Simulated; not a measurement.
# States layer by layer in Cs/Al(110)

The density of states of Cs/Al(110), projected onto the atoms of each layer (PBEsol, 4 × 5 k-points in the plane). Symbols along the top name the layers, the dashed line is the Fermi level. The brightest or darkest 1 % of values share one colour.

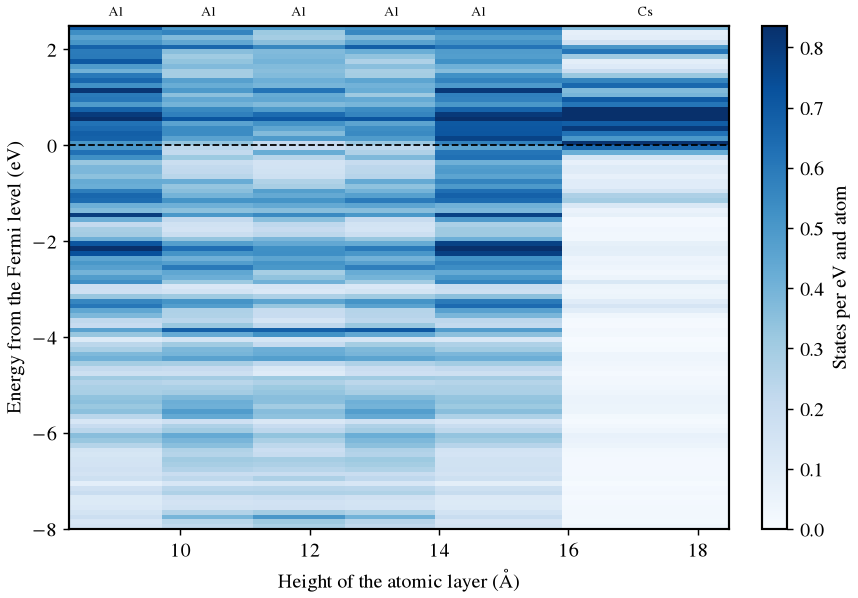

Within 1 eV of the Fermi level the Al layer at 14.6 Å has the most states, 0.61 per eV and atom, and the Al layer at 11.8 Å the fewest, 0.36. There is one Cs atom to 23.2 Å² of surface. Cs sits on the upper face alone. The lower face is bare. Only some of the empty bands were computed, so the map stops below the last of them and may lack states near its top.

Cost of the run (relaxation of atoms and DOS, PBEsol, CsAl10, 22 atoms, k-mesh 4×5×1, cutoff 420 eV): 3 min of wall time on 4 threads of Arm Neoverse V1, shared host.
